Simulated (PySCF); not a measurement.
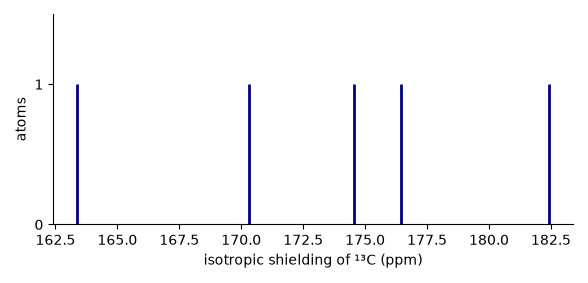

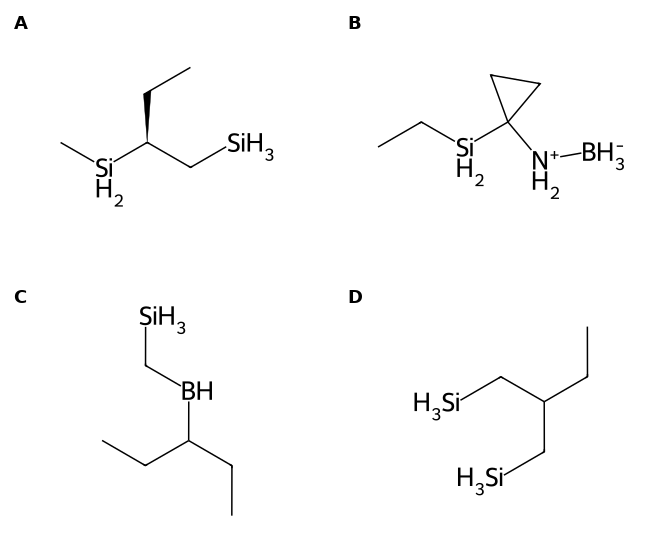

The sticks are computed shieldings of one of the molecules, for one fixed geometry (GFN2-xTB) with near-equal lines merged to their mean. Low shielding means a high chemical shift. Method: GIAO PBE0/pcSseg-1 NMR shielding, non-relativistic, gas phase (PySCF 2.14.0).

Question: Which molecule gives this pattern?

Answer: B, `[BH3-][NH2+]C1([SiH2]CC)CC1`. Its 5 C atoms give lines at 163.4, 170.3, 174.5, 176.4, 182.4 ppm.

The geometry is semi-empirical. Around B, Si such bond lengths and angles can be off by a tenth of an ångström or more and by several degrees, and values that hang on the shape move with them.

Run times: 4 timed runs behind this (PBE0/pcSseg-1 NMR shielding; inputs of 23 to 25 atoms) needed 33 to 63 s of wall time each, on one thread of Arm Neoverse V1 or Arm Neoverse V2. The hosts were shared with other jobs, which can slow a run.
